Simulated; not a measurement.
# Cl on the Sr(100) surface

Cl atoms on one face of a Sr(100) slab of four planes, one for every nine atoms of the outermost plane. The atoms were relaxed with PBE. Deeper planes are drawn paler.

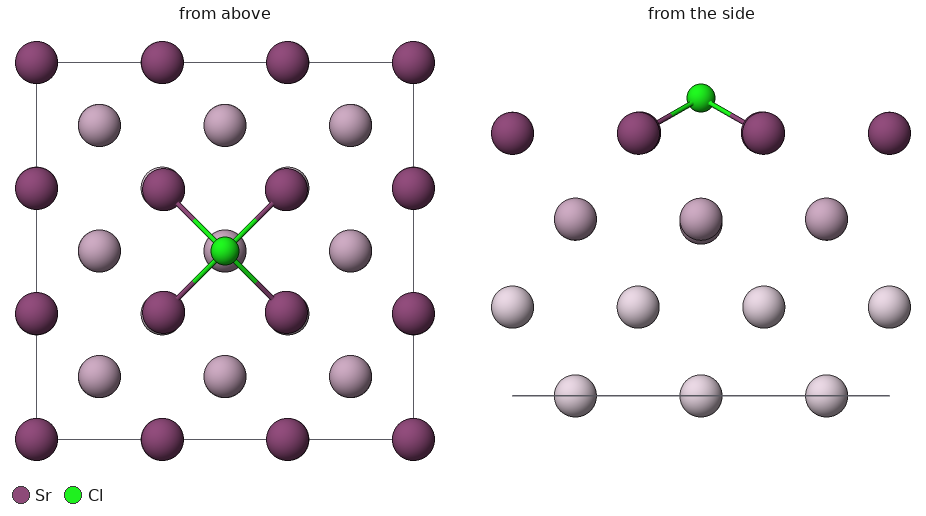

Each Cl sits in a hollow between four atoms, 1.20 Å above the outermost plane of Sr, with Cl–Sr distances of 3.20 Å. Whether another site would be lower in energy isn't told by this run.

Measured cost: 15 min on 4 threads of Arm Neoverse V2, shared host (relaxation of atoms, PBE, Sr36Cl, 37 atoms, k-mesh 3×3×1, cutoff 420 eV).
